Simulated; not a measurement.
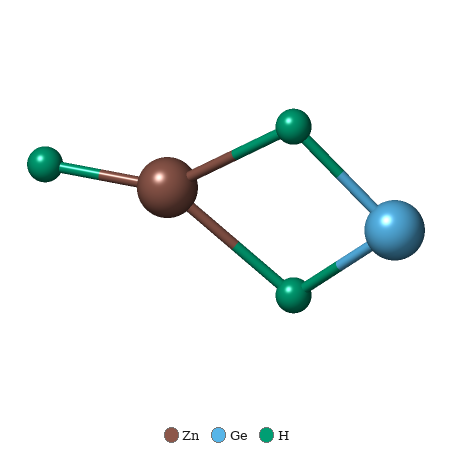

The species has charge +1 and is a spin singlet. The computed structure is the end point of a PBE-D4/def2-SVP optimisation. No frequency run is at hand to confirm it as a minimum.

What does the picture show?

It has 5 atoms: 1 germanium, 3 hydrogen and 1 zinc (GeH3Zn(+)). All atoms lie on one plane. Coordination, clear cases only: 1 Ge bent.

Run time: the run behind this (5 atoms in its input) needed 38 s on 2 threads of Arm Neoverse V1. The host was shared, and the program was a development build.
